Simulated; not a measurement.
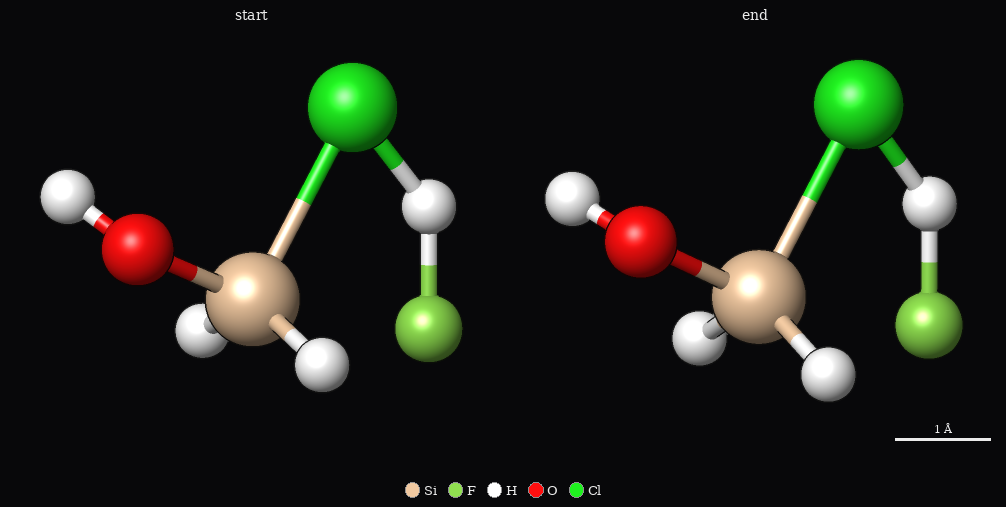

The structure of SiH4OClF before (left) and after (right) a constrained relaxation, at one scale.

The picture is a ball-and-stick view, seen at a tilt.

The reaction that was planned forms Si1–Cl7, F2–H6 and breaks Si1–F2, H6–Cl7 (atoms numbered from 1 in input order).

Computed with an electronic-structure code, RKS PBE0-D4/def2-SVP. Settings: held fixed: the distance between atoms 1 (Si) and 7 (Cl), the distance between atoms 2 (F) and 6 (H), the distance between atoms 1 (Si) and 2 (F), the distance between atoms 6 (H) and 7 (Cl), counting from 1; force threshold 0.04 eV/Å; at most 150 steps.

> Describe what moved and what it gained.

An H atom moves most after the best rigid fit: 0.16 Å. Largest moves by element: H 0.16 Å, O 0.09 Å, Cl 0.08 Å, F 0.08 Å, Si 0.06 Å. Some distances before and after: O–Si 1.623 → 1.663 Å, H–Si 1.446 → 1.480 Å, H–O 0.953 → 0.962 Å. Bond angles that change, for instance: Si–O–H 127.7° → 117.4°, H–Si–H 136.1° → 128.2°, H–Si–Cl 102.6° → 108.7°. After 7 geometry steps the energy has fallen by 0.114 eV. Largest force component left free by the constraints: 0.82 eV/Å at the start, 0.003 eV/Å at the end. Cost: 11 s on 4 threads of Arm Neoverse V1, on a shared host.
